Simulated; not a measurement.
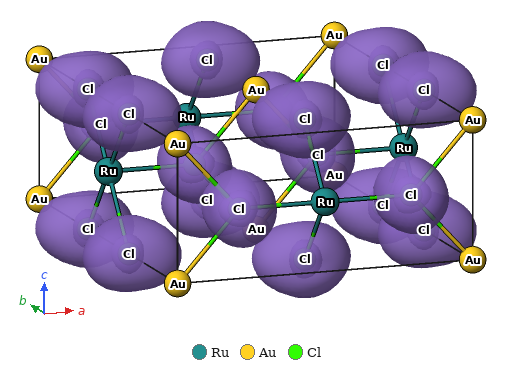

*RuAuCl$_{4}$. Isosurface of the electron localisation function at 0.75 (purple), seen slightly off an axis. Core shells and regions of very low density are left out. Sticks mark near contacts.*

Space group Cmmm; a cell that goes back to a database of computed crystals (as listed there, or changed since), not necessarily the ambient phase; a generated structure, not necessarily the stable one; computed without spin polarisation.

Theory: DFT PBE, scalar-relativistic, plane waves, PAW.

**Identify the bonds, lone pairs and shells in this picture.**

The surface consists of eight regions wrapped around Cl (the valence shell of each), counted in one cell of 12 atoms. Any copies at cell faces, edges or corners count once. Along the contacts the grid gives the following. Ru–Cl (2.36 Å): the ELF peaks at about 0.85 in the valence shell of Cl, 0.7 Å from its nucleus, and is about 0.30 at the midpoint. Au–Cl (2.50 Å): the ELF peaks at about 0.85 in the valence shell of Cl, 0.7 Å from its nucleus, and drops to about 0.20 between the two atoms.

Timing: the PBE cell relaxation behind this (6 atoms in its input) needed 67 s on one thread of Intel Xeon Platinum 8559C (Emerald Rapids), with a peak memory of 0.75 GiB. The host was shared, so the time is rough. The program was a development build.
